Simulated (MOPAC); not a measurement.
**C4H4Se (selenophene) at AM1**

Aim: the adiabatic ionisation energy of C4H4Se (selenophene) at AM1, from 2 runs. 

The results are computed with MOPAC 23.2.5.

5 further runs of the same task are left out: 5 set aside as unsound or not needed.

## 1. The molecule

The species is C4H4Se (9 atoms), meant as a singlet with charge 0. SMILES: `c1cc[se]c1`. All atoms were displaced at random from a relaxed shape. The run starts from this shape.

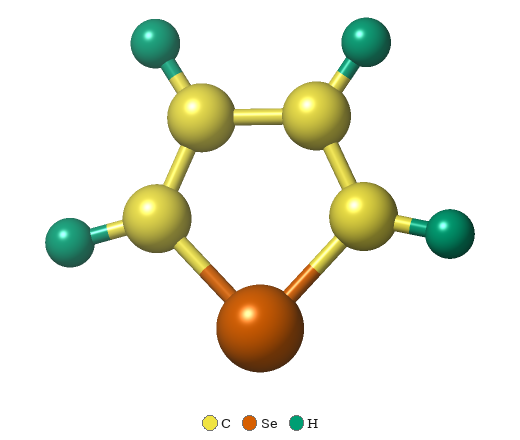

Viewed from a chosen angle; carbon yellow, selenium orange, hydrogen teal.

## 2. A structure relaxation at AM1

Contents of mol.mop:

```
CYCLES=300 GNORM=0.02 PRECISE MULLIK DISP AM1 AUX(PRECISION=6) T=10M THREADS=1
optimise of C4H4Se

C      0.161319     0.968722     0.127601
C      0.955386    -0.172775    -0.103132
C      0.267372    -1.345486    -0.214652
Se    -1.552969    -1.076854    -0.041691
C     -1.151305     0.723440     0.180998
H      0.589406     1.955406     0.215090
H      2.027884    -0.166845    -0.176798
H      0.676153    -2.338272    -0.380774
H     -1.980760     1.437708     0.334478
```

Started as:

```
$ mopac mol.mop
```

mol.out:

```text
MOPAC v23.2.5
AM1 CALCULATION RESULTS
[...]
 *  GNORM      - EXIT WHEN GRADIENT NORM DROPS BELOW 0.020
[...]
           Empirical Formula: C4 H4 Se  =     9 atoms
      MOLECULAR POINT GROUP   :   C2v
[...]
 CYCLE:     1 TIME:   0.008 TIME LEFT: 10.00M  GRAD.:    82.891 HEAT:  51.34243
[...]
 CYCLE:    20 TIME:   0.004 TIME LEFT: 10.00M  GRAD.:     0.019 HEAT:  49.08504
[...]
     SCF FIELD WAS ACHIEVED
[...]
                              SUM =         49.08504 KCAL/MOL = FINAL HEAT OF FORMATION
          TOTAL ENERGY            =       -711.28007 EV
          ELECTRONIC ENERGY       =      -2393.17045 EV
          CORE-CORE REPULSION     =       1681.89038 EV
          COSMO AREA              =        116.31 SQUARE ANGSTROMS
          COSMO VOLUME            =        106.12 CUBIC ANGSTROMS
          GRADIENT NORM           =          0.01910          =       0.00637 PER ATOM
          IONIZATION POTENTIAL    =          7.808443 EV
          HOMO LUMO ENERGIES (EV) =         -7.808  0.469
          NO. OF FILLED LEVELS    =         13
          MOLECULAR WEIGHT        =        131.0356         POINT GROUP:  C2v
[...]
                             CARTESIAN COORDINATES
   1    C        0.152674562     0.972844519     0.120097415
   2    C        0.967692161    -0.197770504    -0.104031205
   3    C        0.288111764    -1.360707305    -0.217072257
   4   Se       -1.556868667    -1.076869047    -0.041664260
   5    C       -1.178058346     0.745187275     0.186061583
   6    H        0.618804733     1.959177963     0.224214005
   7    H        2.057786234    -0.107636710    -0.171553203
   8    H        0.665983263    -2.362424680    -0.385240952
   9    H       -1.987256268     1.448540651     0.344221608
           Empirical Formula: C4 H4 Se  =     9 atoms
      MOLECULAR POINT GROUP   :   C2v
[...]
              NET ATOMIC CHARGES AND DIPOLE CONTRIBUTIONS
  ATOM NO.   TYPE          CHARGE      No. of ELECS.   s-Pop       p-Pop
    1          C          -0.157890        4.1579     1.21930     2.93859
    2          C          -0.157886        4.1579     1.21930     2.93858
    3          C          -0.341692        4.3417     1.29086     3.05084
    4         Se           0.417543        5.5825     1.93842     3.64404
    5          C          -0.341695        4.3417     1.29086     3.05084
    6          H           0.140299        0.8597     0.85970
    7          H           0.140303        0.8597     0.85970
    8          H           0.150508        0.8495     0.84949
    9          H           0.150510        0.8495     0.84949
 DIPOLE           X         Y         Z       TOTAL
 POINT-CHG.    -1.663    -1.150    -0.039     2.022
 HYBRID         1.141     0.789     0.027     1.387
 SUM           -0.522    -0.361    -0.012     0.635
[...]
 * JOB ENDED NORMALLY *
[...]
```

It took 0.16 s on 1 thread of AMD EPYC 7R43 (Zen 3), shared host.

The path in brief:

| step | energy from the first frame kept (eV) | largest force (eV/Å) |
| --- | --- | --- |
| 0 | 0.0000 | 2.4595 |
| 1 | -0.0156 | 2.1431 |
| 2 | -0.0278 | 2.3128 |
| 3 | -0.0787 | 1.0839 |
| 4 | -0.0886 | 0.7451 |
| 5 | -0.0918 | 0.2794 |
| 6 | -0.0951 | 0.3209 |
| 7 | -0.0954 | 0.3030 |
| 8 | -0.0970 | 0.1581 |
| 9 | -0.0973 | 0.1152 |
| 10 | -0.0977 | 0.0347 |
| 11 | -0.0978 | 0.0279 |
| 12 | -0.0978 | 0.0265 |
| 13 | -0.0979 | 0.0102 |
| 14 | -0.0979 | 0.0106 |
| 15 | -0.0979 | 0.0056 |
| 16 | -0.0979 | 0.0027 |
| 17 | -0.0979 | 0.0014 |
| 18 | -0.0979 | 0.0009 |
| 19 | -0.0979 | 0.0004 |

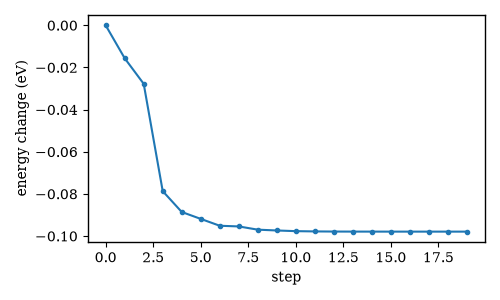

Energy along the run.

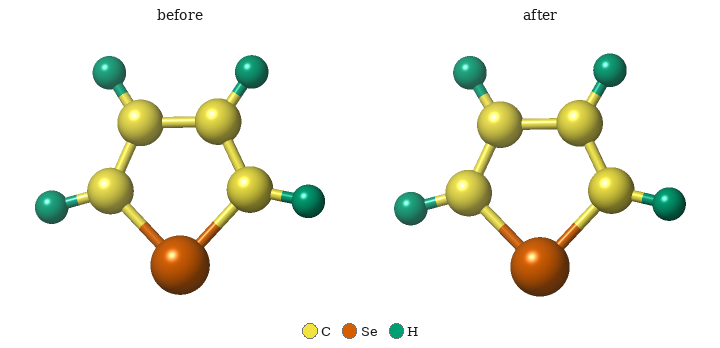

Before and after, at one scale.

After the run. Bond lengths: C1–C2 1.444 Å, C2–C3 1.352 Å, C3–Se4 1.875 Å, C1–C5 1.352 Å, Se4–C5 1.875 Å, C1–H6 1.096 Å, C2–H7 1.096 Å, C3–H8 1.084 Å, C5–H9 1.084 Å. Some angles: C1–C2–C3 115.3°, C2–C1–C5 115.3°, C2–C3–Se4 110.9°, C3–Se4–C5 87.7°, C1–C5–Se4 110.9°, C1–C2–H7 120.3°, C3–C2–H7 124.5°, C2–C1–H6 120.3°, C5–C1–H6 124.5°, C2–C3–H8 129.3°.

## 3. The doublet cation: a geometry optimisation at AM1

Contents of c4h4se.mop:

```
DOUBLET DISP UHF GNORM=0.05 CHARGE=1 CYCLES=300 AM1 AUX(PRECISION=6) THREADS=1
C4H4Se

C      0.152675 +1     0.972845 +1     0.120097 +1
C      0.967692 +1    -0.197771 +1    -0.104031 +1
C      0.288112 +1    -1.360707 +1    -0.217072 +1
Se    -1.556869 +1    -1.076869 +1    -0.041664 +1
C     -1.178058 +1     0.745187 +1     0.186062 +1
H      0.618805 +1     1.959178 +1     0.224214 +1
H      2.057786 +1    -0.107637 +1    -0.171553 +1
H      0.665983 +1    -2.362425 +1    -0.385241 +1
H     -1.987256 +1     1.448541 +1     0.344222 +1
```

Started as:

```
$ mopac c4h4se.mop
```

c4h4se.out, shortened:

```text
MOPAC v23.2.5
AM1 CALCULATION RESULTS
[...]
 *  GNORM      - EXIT WHEN GRADIENT NORM DROPS BELOW 0.050
[...]
           Empirical Formula: C4 H4 Se  =     9 atoms
      MOLECULAR POINT GROUP   :   C2v
[...]
 CYCLE:     1 TIME:   0.008 TIME LEFT:  2.00D  GRAD.:    52.453 HEAT:  221.6881
[...]
 CYCLE:    41 TIME:   0.004 TIME LEFT:  2.00D  GRAD.:     0.044 HEAT:  220.8056
[...]
     SCF FIELD WAS ACHIEVED
[...]
                              SUM =        220.80556 KCAL/MOL = FINAL HEAT OF FORMATION
          TOTAL ENERGY            =       -703.83356 EV
          ELECTRONIC ENERGY       =      -2384.28213 EV
          CORE-CORE REPULSION     =       1680.44857 EV
          COSMO AREA              =        116.86 SQUARE ANGSTROMS
          COSMO VOLUME            =        106.50 CUBIC ANGSTROMS
          GRADIENT NORM           =          0.04393          =       0.01464 PER ATOM
          IONIZATION POTENTIAL    =         13.391125 EV
          ALPHA SOMO LUMO (EV)    =        -13.391 -4.387
          BETA  SOMO LUMO (EV)    =        -14.502 -7.068
          NO. OF ALPHA ELECTRONS  =         13
          NO. OF BETA  ELECTRONS  =         12
          MOLECULAR WEIGHT        =        131.0356         POINT GROUP:  C2v
[...]
                             CARTESIAN COORDINATES
[...]
              NET ATOMIC CHARGES AND DIPOLE CONTRIBUTIONS
  ATOM NO.   TYPE          CHARGE      No. of ELECS.   s-Pop       p-Pop
    1          C          -0.055080        4.0551     1.24382     2.81126
    2          C          -0.056208        4.0562     1.24341     2.81280
    3          C          -0.541456        4.5415     1.31672     3.22473
    4         Se           1.438752        4.5612     1.92578     2.63547
    5          C          -0.542870        4.5429     1.31684     3.22603
    6          H           0.188650        0.8113     0.81135
    7          H           0.188671        0.8113     0.81133
    8          H           0.189753        0.8102     0.81025
    9          H           0.189788        0.8102     0.81021
 DIPOLE           X         Y         Z       TOTAL
 POINT-CHG.    -3.035    -2.100    -0.071     3.691
 HYBRID         1.483     1.029     0.035     1.805
 SUM           -1.552    -1.070    -0.036     1.886
[...]
                    (S**2)  =    0.842749
[...]
 * JOB ENDED NORMALLY *
[...]
```

Run time: 0.24 s. Hardware: 1 thread of AMD EPYC 7R43 (Zen 3), shared host.

Steps, from the record of the run:

```csv
step,energy from the first frame kept (eV),largest force (eV/Å)
0,0.0000,1.4386
2,-0.0092,1.8028
4,-0.0367,0.1504
6,-0.0374,0.1523
8,-0.0380,0.0581
10,-0.0381,0.0516
12,-0.0382,0.0068
14,-0.0382,0.0027
16,-0.0382,0.0019
18,-0.0382,0.0018
20,-0.0382,0.0040
22,-0.0382,0.0050
24,-0.0382,0.0021
26,-0.0383,0.0029
28,-0.0383,0.0031
30,-0.0383,0.0018
32,-0.0383,0.0026
34,-0.0383,0.0020
36,-0.0383,0.0017
38,-0.0383,0.0025
40,-0.0383,0.0010
```

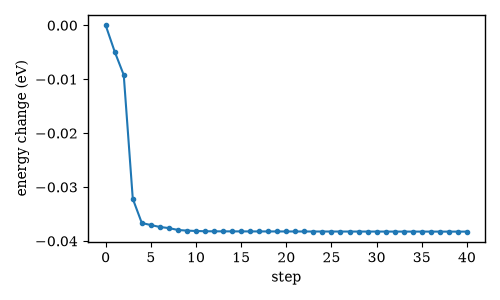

Energy along the run.

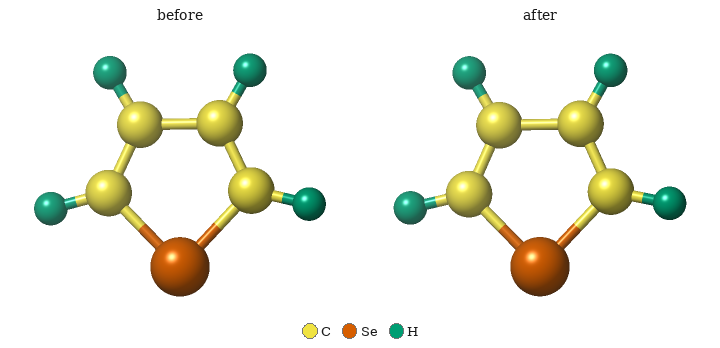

Before and after, at one scale.

After the run. Bond lengths: C1–C2 1.476 Å, C2–C3 1.351 Å, C3–Se4 1.856 Å, C1–C5 1.352 Å, Se4–C5 1.854 Å, C1–H6 1.100 Å, C2–H7 1.100 Å, C3–H8 1.091 Å, C5–H9 1.091 Å. Some angles: C1–C2–C3 114.2°, C2–C1–C5 114.2°, C2–C3–Se4 111.6°, C3–Se4–C5 88.3°, C1–C5–Se4 111.6°, C1–C2–H7 119.9°, C3–C2–H7 125.8°, C2–C1–H6 120.0°, C5–C1–H6 125.8°, C2–C3–H8 126.4°.

## 4. Results

At AM1:

| quantity | value |
| --- | --- |
| run 1, AM1: total energy at the end | -26.13906 Eh |
| run 1, AM1: dipole moment | 0.63 D |
| run 1, AM1: HOMO energy | -7.81 eV |
| run 1, AM1: LUMO energy | 0.47 eV |
| run 1, AM1: HOMO–LUMO gap | 8.28 eV |
| run 1, AM1: heat of formation | 49.1 kcal/mol |
| doublet cation: total energy at the end | -25.86541 Eh |
| doublet cation: HOMO energy (over α and β) | -13.39 eV |
| doublet cation: LUMO energy (over α and β) | -7.07 eV |
| doublet cation: heat of formation | 220.8 kcal/mol |
| doublet cation: ⟨S²⟩ | 0.843 |
| adiabatic ionisation energy (to the doublet cation, no zero-point term) | 7.447 eV |

What this shows: The adiabatic ionisation energy (to the doublet cation, no zero-point term) is 7.45 eV (172 kcal/mol). The optimisation (run 1, AM1) took 19 steps and changed the energy by -0.098 eV. Mulliken charges (run 1, AM1) run from -0.43 on C3 to +0.45 on Se4. The optimisation (doublet cation) took 40 steps and changed the energy by -0.038 eV.
